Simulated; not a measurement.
# Ti2Cd3P4: what a guessed cell relaxes into, part 2 of 2

The task: take a trial cell of Ti2Cd3P4 to zero force and stress.

DFT PBE, scalar-relativistic, plane waves, PAW.

## 5. Final relaxation

The end of the coarse run is made exact in the group found at a tolerance of 0.06 Å and reduced to its primitive cell.

Input file input.yaml:

```yaml
crystal:
  lattice:
    - [8.4117818645, 0.0, 0.0]
    - [-4.2058909323, 7.2848167858, 0.0]
    - [0.0, 0.0, 4.5540573989]
  atoms:
    - { symbol: Ti, position: [0.0, 0.0, 0.0], spin: 0.21 }
    - { symbol: Ti, position: [0.0, 0.0, 0.5], spin: 0.46 }
    - { symbol: Cd, position: [0.5, 0.0, 0.0] }
    - { symbol: Cd, position: [0.0, 0.5, 0.0] }
    - { symbol: Cd, position: [0.5, 0.5, 0.0] }
    - { symbol: P, position: [0.3333333333, 0.6666666667, 0.0] }
    - { symbol: P, position: [0.6666666667, 0.3333333333, 0.0] }
    - { symbol: P, position: [0.3333333333, 0.6666666667, 0.5] }
    - { symbol: P, position: [0.6666666667, 0.3333333333, 0.5] }
basis:
  ecutwfc: 420
kpoints:
  mp_grid: { grid: [6, 6, 8] }
hamiltonian:
  xc: pbe
scf:
  occupations: { method: gaussian, width: 0.1 }
output:
  forces: true
  stress: true
  eigenvalues: true
  populations: true
  write_density: true
  write_potential: true
  elf: true
  volumetric_format: npy
magnetization:
  spin_polarized: true
relax:
  adjacent_minimum: "off"
  f_tol: 0.01
  max_steps: 80
  cell: { stress_tol: 0.05 }
```

On the command line:

```console
dft run input.yaml --threads 1 --pin off --max-ram 2560MiB --backend cpu --events-out ev --progress --plain --runs-dir out
```

Log:

```text
Warning: RAYON_NUM_THREADS=1 ignored (pool sized by the plan → 1); use --threads N
Engine: dft, aarch64-unknown-linux-gnu
Pseudopotentials: kind: paw
Pseudopotential: Ti, paw, valence charge 12, recommended cutoff 420 eV (normal), Ti.paw
Pseudopotential: Cd, paw, valence charge 20, recommended cutoff 420 eV (normal), Cd.paw
Pseudopotential: P, paw, valence charge 5, recommended cutoff 420 eV (normal), P.paw
Functional definition: PBE
  parameter kappa = 0.804
  parameter beta = 0.06672455060314922
  exchange = pbe_x(kappa = kappa, mu = beta*pi^2/3)
  correlation = pbe_c(beta = beta)
Crystal: 9 atoms, lattice volume = 279.065 Å³
Basis set: ecut = 420 eV, 5433 PW (Γ), exchange–correlation on 120×120×64 points (8 copies of the dense FFT grid, shifted against one another)
Bands: 63, of which v1, the nominal top of the filled ones, is band 52 counted from 1 (51 counted from 0)
Symmetry: 24 space group operations
Space group: P6/mmm (ITA 191), of the structure as read, at distance tolerance 6.5e-5 Å
Magnetic group: BNS 191.233 (UNI 1463), of the structure as read, at distance tolerance 6.5e-5 Å
k-points: 35 of 288
Non-local potential: Ti, projectors of the file, l = 0: 3, l = 1: 2, l = 2: 3, l = 3: 1
Non-local potential: Cd, projectors of the file, l = 0: 3, l = 1: 2, l = 2: 2, l = 3: 1
Non-local potential: P, projectors of the file, l = 0: 2, l = 1: 2, l = 2: 2
PAW form: soft (Blöchl's): semilocal exchange-correlation on the pseudo side does not see the compensation charge
PAW one-centre angular grid: Ti, 590 points (default); XC on 64 Gauss nodes
PAW one-centre angular grid: Cd, 590 points (default); XC on 64 Gauss nodes
PAW one-centre angular grid: P, 110 points (default); XC on 64 Gauss nodes
Initial density: superposition of atomic densities (chi_scale 0.1, normalization cell)
Starting moments: Σ|m| = 0.67 μB on 2 of 9 sites
Initial wavefunctions: pseudopotential atomic-orbital guess
Functional: x = pbe(κ = 0.804, μ = 0.2195149727645171), c = pbe(β = 0.06672455060314922)
SCF iter   1: F=—  HF=-32774.048615 eV  |F-HF|=—  |Δ(HF+E_count)|=         —  Δρ=2.24e-2 (↑2.02e-2 ↓2.24e-2)  dr2=1.11e1  dr2_m=8.39e-3  M=0.653 μB ∫|m|=0.712 μB  β_m=0.30  ethr=3.10e-3  ⟨swp⟩=7.4  Hψ=16942  notcnv=0
Mixer restart at iter 1: flushing history
preconditioner: auto → Kerker (q_TF=auto, 2.314 Å⁻¹)  [metal: Δε(μ)=0.016 eV  Ē_g=7.065 eV  σ=0.100 eV  W_gap=0.09  n_scr=68 (ndim 8)  ℏωp=17.8 eV  f_vac=0.054  D(μ)=10.95/eV (n_scr^D=74)]
spin=Collinear: Kerker preconditioning applied to the charge; magnetization (m = ρ↑ − ρ↓) channel mixes plain (no charge-response kernel on spin).
SCF iter   2: F=—  HF=-32774.775094 eV  |F-HF|=—  |Δ(HF+E_count)|=   7.26e-1  Δρ=1.65e-2 (↑1.56e-2 ↓1.65e-2)  dr2=7.29e0  dr2_m=2.64e-3  M=0.707 μB ∫|m|=0.754 μB  β_m=0.65  ethr=3.10e-3  ⟨swp⟩=2.6  Hψ=6096  notcnv=0  defer=145
SCF iter   3: F=—  HF=-32774.590137 eV  |F-HF|=—  |Δ(HF+E_count)|=   1.85e-1  Δρ=5.03e-3 (↑5.03e-3 ↓4.60e-3)  dr2=3.37e-1  dr2_m=9.61e-4  M=0.874 μB ∫|m|=0.927 μB  β_m=0.74  ethr=3.10e-3  ⟨swp⟩=3.8  Hψ=9223  notcnv=0  defer=187
SCF iter   4: F=—  HF=-32774.697460 eV  |F-HF|=—  |Δ(HF+E_count)|=   1.07e-1  Δρ=2.12e-3 (↑2.12e-3 ↓1.57e-3)  dr2=5.39e-2  dr2_m=1.79e-3  M=0.835 μB ∫|m|=0.911 μB  β_m=0.81  ethr=3.24e-4  ⟨swp⟩=3.0  Hψ=9016  notcnv=0  defer=185
SCF iter   5: F=—  HF=-32774.746981 eV  |F-HF|=—  |Δ(HF+E_count)|=         —  Δρ=2.70e-3 (↑2.70e-3 ↓1.04e-3)  dr2=6.93e-2  dr2_m=4.62e-3  M=0.682 μB ∫|m|=0.769 μB  β_m=0.81  ethr=5.18e-5  ⟨swp⟩=2.4  Hψ=8386  notcnv=0  defer=181
Mixer restart at iter 5: flushing history
SCF iter   6: F=—  HF=-32774.749252 eV  |F-HF|=—  |Δ(HF+E_count)|=   2.27e-3  Δρ=1.26e-3 (↑9.38e-4 ↓1.26e-3)  dr2=1.14e-2  dr2_m=1.60e-4  M=0.680 μB ∫|m|=0.767 μB  β_m=0.73  ethr=5.18e-5  ⟨swp⟩=2.2  Hψ=7782  notcnv=0  defer=185
SCF iter   7: F=—  HF=-32774.753085 eV  |F-HF|=—  |Δ(HF+E_count)|=   3.83e-3  Δρ=3.66e-4 (↑3.66e-4 ↓3.55e-4)  dr2=1.46e-3  dr2_m=7.03e-5  M=0.667 μB ∫|m|=0.757 μB  β_m=0.75  ethr=1.10e-5  ⟨swp⟩=2.6  Hψ=8267  notcnv=0  defer=167
SCF iter   8: F=—  HF=-32774.753586 eV  |F-HF|=—  |Δ(HF+E_count)|=   5.01e-4  Δρ=1.92e-4 (↑1.47e-4 ↓1.92e-4)  dr2=4.04e-4  dr2_m=1.23e-5  M=0.662 μB ∫|m|=0.754 μB  β_m=0.79  ethr=1.40e-6  ⟨swp⟩=2.8  Hψ=7473  notcnv=0  defer=166
SCF iter   9: F=—  HF=-32774.753806 eV  |F-HF|=—  |Δ(HF+E_count)|=   2.20e-4  Δρ=1.01e-4 (↑7.19e-5 ↓1.01e-4)  dr2=1.69e-4  dr2_m=2.84e-6  M=0.657 μB ∫|m|=0.751 μB  β_m=0.89  ethr=3.88e-7  ⟨swp⟩=2.2  Hψ=7175  notcnv=0  defer=166
SCF iter  10: F=—  HF=-32774.753871 eV  |F-HF|=—  |Δ(HF+E_count)|=   6.49e-5  Δρ=1.31e-4 (↑1.31e-4 ↓4.17e-5)  dr2=1.96e-4  dr2_m=9.47e-6  M=0.646 μB ∫|m|=0.743 μB  β_m=0.95  ethr=1.63e-7  ⟨swp⟩=2.2  Hψ=7263  notcnv=0  defer=167
SCF iter  11: F=—  HF=-32774.753880 eV  |F-HF|=—  |Δ(HF+E_count)|=   8.50e-6  Δρ=6.70e-5 (↑6.70e-5 ↓2.87e-5)  dr2=4.28e-5  dr2_m=3.40e-6  M=0.644 μB ∫|m|=0.741 μB  β_m=0.97  ethr=1.63e-7  ⟨swp⟩=2.0  Hψ=4854  notcnv=0  defer=167
SCF iter  12: F=—  HF=-32774.753781 eV  |F-HF|=—  |Δ(HF+E_count)|=   9.91e-5  Δρ=1.53e-5 (↑1.53e-5 ↓1.08e-5)  dr2=1.66e-6  dr2_m=2.48e-7  M=0.643 μB ∫|m|=0.740 μB  β_m=0.97  ethr=4.11e-8  ⟨swp⟩=2.2  Hψ=5412  notcnv=0  defer=167
SCF iter  13: F=—  HF=-32774.753781 eV  |F-HF|=—  |Δ(HF+E_count)|=   4.30e-7  Δρ=2.97e-6 (↑2.44e-6 ↓2.97e-6)  dr2=1.42e-7  dr2_m=5.06e-9  M=0.641 μB ∫|m|=0.738 μB  β_m=0.99  ethr=1.60e-9  ⟨swp⟩=2.5  Hψ=7403  notcnv=0  defer=167
SCF iter  14: F=—  HF=-32774.753781 eV  |F-HF|=—  |Δ(HF+E_count)|=   5.66e-8  Δρ=1.12e-6 (↑9.32e-7 ↓1.12e-6)  dr2=3.57e-8  dr2_m=3.95e-10  M=0.641 μB ∫|m|=0.738 μB  β_m=0.99  ethr=1.36e-10  ⟨swp⟩=2.2  Hψ=5476  notcnv=0  defer=167
SCF iter  15: F=—  HF=-32774.753781 eV  |F-HF|=—  |Δ(HF+E_count)|=   6.01e-9  Δρ=9.41e-7 (↑9.41e-7 ↓4.12e-7)  dr2=1.08e-8  dr2_m=2.68e-10  M=0.641 μB ∫|m|=0.738 μB  β_m=0.98  ethr=3.43e-11  ⟨swp⟩=17.3  Hψ=29749  notcnv=0
SCF iter  16: F=-32774.753781 eV  HF=-32774.753781 eV  |F-HF|=2.18e-11  |Δ(HF+E_count)|=  2.47e-10  Δρ=1.55e-7 (↑1.50e-7 ↓1.55e-7)  dr2=1.30e-10  dr2_m=3.81e-11  M=0.641 μB ∫|m|=0.738 μB  ethr=1.04e-11  ⟨swp⟩=7.6  Hψ=21041  notcnv=0
SCF 1 converged in 16 iterations: F = -32774.753781 eV  dr2 = 1.30e-10
relax step   1: F+E_penalty+E_count = -32774.75378100 eV  Δ(F+E_penalty+E_count) = +0.000e0 eV  max|allowed force component| = 1.844e-17 eV/Å  Δτ_max = 0.0000 Å  P = +0.764 GPa  Ω = 279.065 Å³  (16 SCF iters, dr2 threshold 1.00e-7 eV, accepted)
[... 22 lines left out ...]
relax step   2: F+E_penalty+E_count = -32774.76692600 eV  Δ(F+E_penalty+E_count) = -1.314e-2 eV  max|allowed force component| = 4.048e-17 eV/Å  Δτ_max = 0.0000 Å  P = +0.266 GPa  Ω = 283.617 Å³  energy of the carried Pulay correction = -7.631e-4 eV  (11 SCF iters, dr2 threshold 9.00e-7 eV, accepted)
[... 19 lines left out ...]
relax step   3: F+E_penalty+E_count = -32774.76851334 eV  Δ(F+E_penalty+E_count) = -1.587e-3 eV  max|allowed force component| = 4.562e-17 eV/Å  Δτ_max = 0.0000 Å  P = +0.017 GPa  Ω = 285.994 Å³  energy of the carried Pulay correction = -1.156e-3 eV  (11 SCF iters, dr2 threshold 2.93e-7 eV, accepted)
[... 15 lines left out ...]
relax step   4: F+E_penalty+E_count = -32774.76966707 eV  Δ(F+E_penalty+E_count) = -1.154e-3 eV  max|allowed force component| = 4.536e-17 eV/Å  Δτ_max = 0.0000 Å  P = +0.017 GPa  Ω = 285.994 Å³  stress off target by 3.52e-2 GPa  SCF on the basis re-selected at this cell (its energy is not comparable with the rows above)  (10 SCF iters)
basis re-selected at this cell: Δ(F+E_penalty+E_count) = -1.154e-3 eV, ΔP = +0.000 GPa vs the last step (what re-selecting the basis moved, of the pressure what is left beyond the Pulay correction that the steps carried, after the strain that the cell walked since its last selection, with what the two solves' SCF thresholds leave and, on support functions, any second-order correction that the steps lacked; it is no measure of the basis error at this ecutwfc). This SCF's stress stands 3.52e-2 GPa from its target on what of the cell is left free (relax.cell.stress_tol is 5.00e-2 GPa) and its largest allowed force component is 4.54e-17 eV/Å (relax.f_tol is 1.00e-2 eV/Å): within both
SCF converged after 10 iterations
Magnetization: 0.7285 μB (52.3643 up, 51.6357 down)
Absolute magnetization: 0.8352 μB (∫|ρ↑−ρ↓|, with the PAW one-centre terms)
Spin contamination: 0.0856 ħ² per cell (⟨S²⟩ above its minimum at these occupations)
Per-site moments (μB) at R_I (Å): [(0.14488036001308888, 0.9441562484479288), (0.2399698571772677, 0.9441562484479288), (-0.0006077088539822157, 1.011396332993139), (-0.0006077088539828537, 1.0113963329931395), (-0.0006077088539827651, 1.0113963329931397), (0.005716373837694132, 0.9441562484479288), (0.005716373837694132, 0.9441562484479288), (-0.012550699919134805, 0.9441562484479288), (-0.012550699919134812, 0.9441562484479288)]
Free energy (F): -32774.769667 eV
Harris-Foulkes:  -32774.769667 eV  (|F-HF|=1.46e-11)
Internal energy: -32774.715479 eV  (E = F + TS)
E sigma→0 (E₀):  -32774.742573 eV
Entropy (-TS):   -0.054189 eV (-6.021 meV/atom)
Fermi energy:    5.533769 eV
--- Per-component energies (eV) ---
  E_band       = -2236.122414
  E_kinetic    = 2336.920953
  E_local      = -16611.409391  (includes V_loc(G=0)·N_el)
  E_nonlocal   = 258.882790
  E_hartree    = 7457.811266
  E_xc         = -961.299735
  E_vxc        = -1138.522421  (∫ρ·V_xc dr)
  E_paw        = -16625.240315  (= ΣΔE_a)
  E_vpaw       = -1997.617170  (= ΣTr[D̂ρ^β])
  E_aug_tail   = 0.000293  (compensation charges beyond the density's cutoff)
  E_ewald      = -8630.381340
  E_smearing   = -0.054189  (= −TS)
  E_closure    = 0.000000  (closes the sum)
  Σ components = -32774.769667   (vs F -32774.769667, Δ=0.00e0)
--- Forces (eV/Å), atoms counted from 1 ---
  atom   1  Ti     0.00000000     0.00000000     0.00000000
  atom   2  Ti     0.00000000    -0.00000000     0.00000000
  atom   3  Cd    -0.00000000     0.00000000     0.00000000
  atom   4  Cd     0.00000000     0.00000000     0.00000000
  atom   5  Cd    -0.00000000     0.00000000     0.00000000
  atom   6  P      0.00000000    -0.00000000     0.00000000
  atom   7  P     -0.00000000     0.00000000    -0.00000000
  atom   8  P     -0.00000000     0.00000000    -0.00000000
  atom   9  P      0.00000000    -0.00000000     0.00000000
  max |Σ_I F_I| component: 8.10e-18 eV/Å
--- Stress (GPa, compression-positive) ---
        0.008177      -0.000000       0.000000
        0.000000       0.008177      -0.000000
        0.000000      -0.000000       0.035220
  P = ⅓ Tr σ = 0.0172 GPa (0.172 kbar)
--- Band table (eV; the first three rows and the last of 70) ---
  k-point 0 ↑: bands = ["-97.5048", "-97.5048", "-97.5048", "-58.5867", "-58.5864", "-58.5864", "-58.5684", "-58.5684", "-58.5684", "-58.5335", "-58.5335", "-58.5335", "-51.6112", "-51.1334", "-28.5527", "-28.0591", "-28.0591", "-27.7239", "-27.7239", "-26.1125", "-7.9257", "-7.3310", "-4.0693", "-4.0693", "-3.7356", "-3.6928", "-3.4936", "-3.4936", "-3.4045", "-3.4045", "-3.3501", "-3.3025", "-3.3025", "-3.2734", "-3.2734", "-3.2583", "-3.2561", "-0.9354", "-0.5251", "-0.2681", "0.1398", "0.3807", "0.3807", "1.2691", "1.2691", "2.7373", "3.9294", "4.1241", "4.1241", "5.4994", "5.4994", "5.6962", "5.6962", "5.8673", "6.2895", "6.2895", "6.6000", "6.6000", "7.0890", "7.0890", "8.2009", "8.2009", "8.3774"]
[... 3 lines left out ...]
--- Relaxed structure (3 steps of the walk, 3 accepted, 1 SCFs on fresh bases) ---
  F+E_penalty+E_count = -32774.76966707 eV   max|allowed force component| = 4.536e-17 eV/Å   (the final SCF, on the basis selected at the relaxed cell)
  cell:  # Å, volume = 285.9938 Å³
    - [8.493526474341666, 2.914821598767892e-11, 2.3215712427750786e-18]
    - [-4.246763237196076, 7.355609694480986, -1.160785621394439e-18]
    - [1.2568762321115704e-18, 1.3421589151792535e-34, 4.577727265202079]
  atoms:
    - { symbol: Ti, position: [-7.287588457301502e-35, -1.6645889570296024e-35, 0.0] }
    - { symbol: Ti, position: [-7.222237291452134e-35, -7.833359797592836e-36, 0.5] }
    - { symbol: Cd, position: [0.5, 4.0389678347315804e-28, 0.0] }
    - { symbol: Cd, position: [5.551115123125783e-17, 0.5, -2.407412430484045e-35] }
    - { symbol: Cd, position: [0.49999999999999994, 0.5000000000000001, 0.0] }
    - { symbol: P, position: [0.3333333333333333, 0.6666666666666669, -1.0971187887112577e-34] }
    - { symbol: P, position: [0.6666666666666667, 0.3333333333333333, 1.4444474582904269e-34] }
    - { symbol: P, position: [0.3333333333333333, 0.6666666666666669, 0.5] }
    - { symbol: P, position: [0.6666666666666667, 0.3333333333333333, 0.5] }
--- Löwdin populations: 9 sites ---
  site symbol       q [e]    m [muB]
     0     Ti     11.9790     0.2597
     1     Ti     11.8514     0.4430
     2     Cd     19.0053    -0.0022
     3     Cd     19.0053    -0.0022
     4     Cd     19.0053    -0.0022
     5      P      5.4946     0.0088
     6      P      5.4946     0.0088
     7      P      5.4852    -0.0283
     8      P      5.4852    -0.0283
  spilling = 0.011481 (of n_electrons = 104.000000)
```

Wall time 11 min (1 thread of Arm Neoverse V1, shared host); peak memory 1.2 GiB.

Relaxation path:

| step | E - E(step 1) (eV/cell) | largest force component (eV/Å) | pressure (GPa) | volume (Å³) |
| --- | --- | --- | --- | --- |
| 1 | 0.0000 | 0.0000 | 0.76 | 279.06 |
| 2 | -0.0131 | 0.0000 | 0.27 | 283.62 |
| 3 | -0.0147 | 0.0000 | 0.02 | 285.99 |
| 4 | -0.0159 | 0.0000 | 0.02 | 285.99 |

Step 1 is the start. Step 4 repeats the geometry before it on a plane-wave basis chosen anew for that cell, so its energy need not be comparable with the rows above.

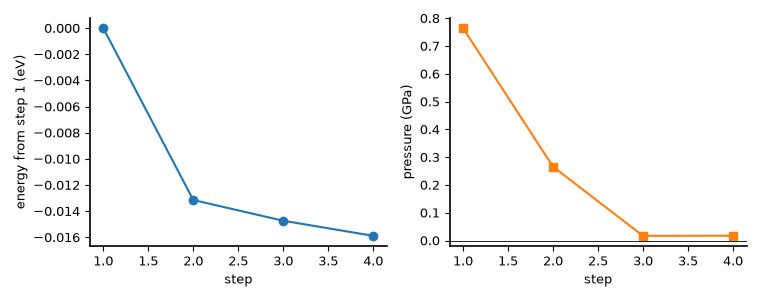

Energy and pressure along the relaxation.

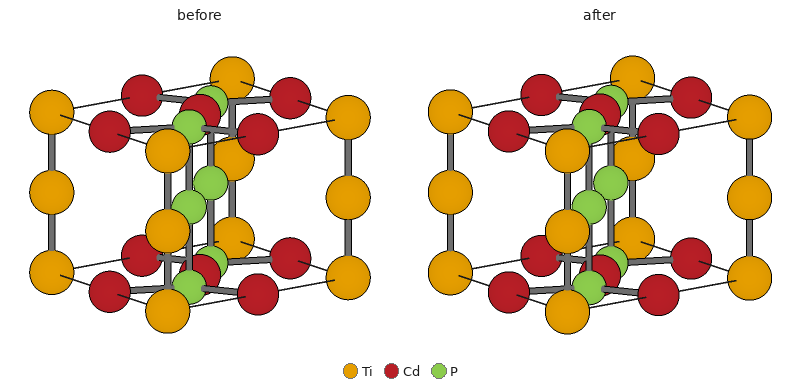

The structure before (left) and after (right) the relaxation, drawn at the same scale.

|  | before | after | change |
| --- | --- | --- | --- |
| a (Å) | 8.412 | 8.494 | +1.0 % |
| b (Å) | 8.412 | 8.494 | +1.0 % |
| c (Å) | 4.554 | 4.578 | +0.5 % |
| volume (Å³/atom) | 31.01 | 31.78 | +2.5 % |
| shortest distance (Å) | 2.277 | 2.289 | +0.5 % |
| space group (0.01 Å) | P6/mmm | P6/mmm | same |

The run keeps the 24 symmetry operations of the start, so it could not have lowered the symmetry.

By site:

```
atom  moment in the atom's sphere (μB)  Löwdin electrons
 Ti1                              0.14             11.98
 Ti2                              0.24             11.85
 Cd3                              0.00             19.01
 Cd4                              0.00             19.01
 Cd5                              0.00             19.01
  P6                              0.01              5.49
  P7                              0.01              5.49
  P8                             -0.01              5.49
  P9                             -0.01              5.49
```

The Löwdin counts miss 1.19 of the 104 electrons, which the atomic orbitals do not span, so they are no charges.

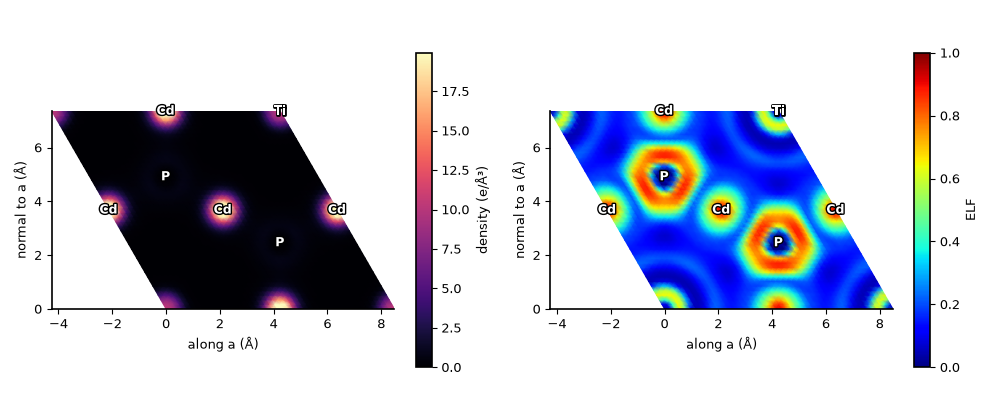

Density (left) and ELF (right) in a lattice plane of the grid's cell (edges 8.49 and 8.49 Å, at 0.000 of the third edge), which holds Ti and Cd and P. Only atoms in the plane are labelled; the density scale stops at 19.94 e/Å³. Both are smooth fields of the valence electrons: close to the nuclei they are not physical.

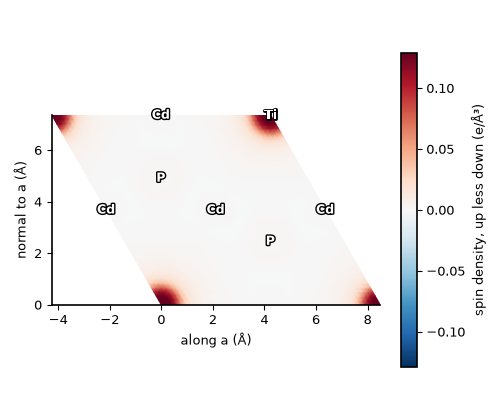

Spin density in a lattice plane of the grid's cell (edges 8.49 and 8.49 Å, at 0.000 of the third edge), which holds Ti and Cd and P.

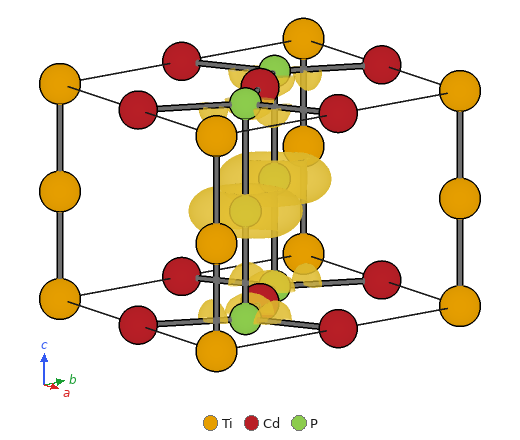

Surface of ELF = 0.81, drawn in one cell.

The highest ELF values outside the cores: 0.88 in the shell around P, 0.7 Å from P; 0.87 beside P, off the lines to its neighbours, 0.9 Å from P; 0.79 on the P–P line, 0.8 Å from P.

## 6. A further run, with the input changed

input.yaml, as its differences from that of step 5:

```diff
@@ -2,5 +2,5 @@
   lattice:
-    - [8.4117818645, 0.0, 0.0]
-    - [-4.2058909323, 7.2848167858, 0.0]
-    - [0.0, 0.0, 4.5540573989]
+    - [8.4935264743, 0.0, 0.0]
+    - [-4.2467632372, 7.3556096945, 0.0]
+    - [0.0, 0.0, 4.5777272652]
   atoms:
@@ -23,17 +23,8 @@
   occupations: { method: gaussian, width: 0.1 }
+  max_iter: 100
 output:
   forces: true
-  stress: true
   eigenvalues: true
-  populations: true
-  write_density: true
-  write_potential: true
-  elf: true
-  volumetric_format: npy
+  STRESS: true
 magnetization:
   spin_polarized: true
-relax:
-  adjacent_minimum: "off"
-  f_tol: 0.01
-  max_steps: 80
-  cell: { stress_tol: 0.05 }
```

On the command line:

```console
dft run input.yaml --threads 1 --pin off --max-ram 2560MiB --backend cpu --events-out ev --progress --plain --runs-dir out
```

Log:

```text
Error: YAML parse error: error: line 28 column 3: unknown field `STRESS`, expected one of write_density, write_potential, write_potential_components, volumetric_format, write_bands, fatbands, populations, hubbard, elf, band_densities, bader, dos, optics, efg, charged_corrections, wannier, polarization, topological_invariants, transmission, current_voltage, crpa, pair_interaction, rpa_energy, embedding, core_levels, xc_energy_on_converged_density, boltztrap, local_orbitals, orbitals, eigenstates, states_by_energy, atomic_orbital_hamiltonian, active_space, given_orbital_levels, support_matrices, forces, stress, cutoff_correction, eigenvalues, band_residual_tolerance, publish_guard_bands
  --> <input>:28:3
   |
26 |   forces: true
27 |   eigenvalues: true
28 |   STRESS: true
   |   ^ unknown field `STRESS`, expected one of write_density, write_potential, write_potential_components, volumetric_format, write_bands, fatbands, populations, hubbard, elf, band_densities, bader, dos, optics, efg, charged_corrections, wannier, polarization, topological_invariants, transmission, current_voltage, crpa, pair_interaction, rpa_energy, embedding, core_levels, xc_energy_on_converged_density, boltztrap, local_orbitals, orbitals, eigenstates, states_by_energy, atomic_orbital_hamiltonian, active_space, given_orbital_levels, support_matrices, forces, stress, cutoff_correction, eigenvalues, band_residual_tolerance, publish_guard_bands
29 | magnetization:
30 |   spin_polarized: true
   |
```

Wall time 0.02 s (1 thread of Arm Neoverse V1, shared host); peak memory 0.022 GiB.

## 7. Diagnosis

The program refused the input before any cycle. Its message: «line 28 column 3: unknown field `STRESS`, expected one of write_density, write_potential, write_potential_components, volumetric_format, ...»

The suspect setting: output.STRESS is true. One keyword is written wrongly, so the input can't be read.

What to do: correct the name of the key.

## 8. What came out

What follows sums up all 2 parts. Changes of volume or cell count from the first structure of part 1.

| quantity | value |
| --- | --- |
| symmetry at the end (tolerance 0.05 Å) | space group P6/mmm (No. 191) |
| conventional cell | a = 8.494 Å, b = 8.494 Å, c = 4.578 Å, α = 90.00°, β = 90.00°, γ = 120.00° |
| volume | 31.78 Å³/atom |
| energy over the elements, black P | +1.18 eV/atom |
| gap on the mesh | none (metal) |
| total moment | 0.73 μB/cell |

In words: The space group P6/mmm (No. 191) is kept, and the volume per atom grows by 32.6 % from the first guess. The formation energy is positive, so the separate elements lie lower. No finished test with a distortion of lower symmetry is shown, so the end may be a saddle point. Other magnetic orders were not searched.
